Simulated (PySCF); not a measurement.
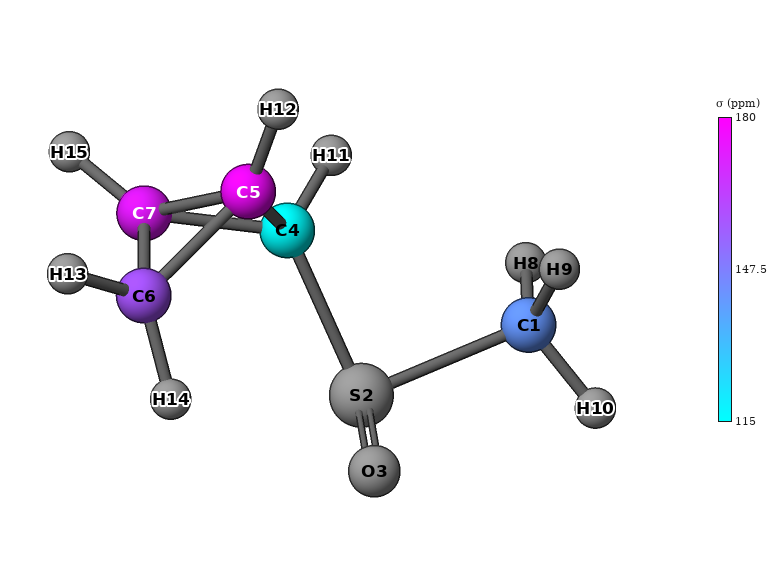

Atoms are coloured by their isotropic NMR shieldings (C only, the others grey). Geometry: an end point of a reaction path computed with GFN2-xTB. Level of theory: GIAO PBE0/pcSseg-1 NMR shielding, non-relativistic, gas phase (PySCF 2.14.0).

List the isotropic NMR shieldings of the C atoms.

| atom | σ (ppm) |
| --- | --- |
| C1 | 141.3 |
| C4 | 115.4 |
| C5 | 177.1 |
| C6 | 158.0 |
| C7 | 173.2 |

The PBE0/pcSseg-1 NMR shielding run behind this (15 atoms in its input) took 14 s on one thread of AMD EPYC 7R13, with a peak memory of 0.78 GiB. The host was shared, so the time is rough.
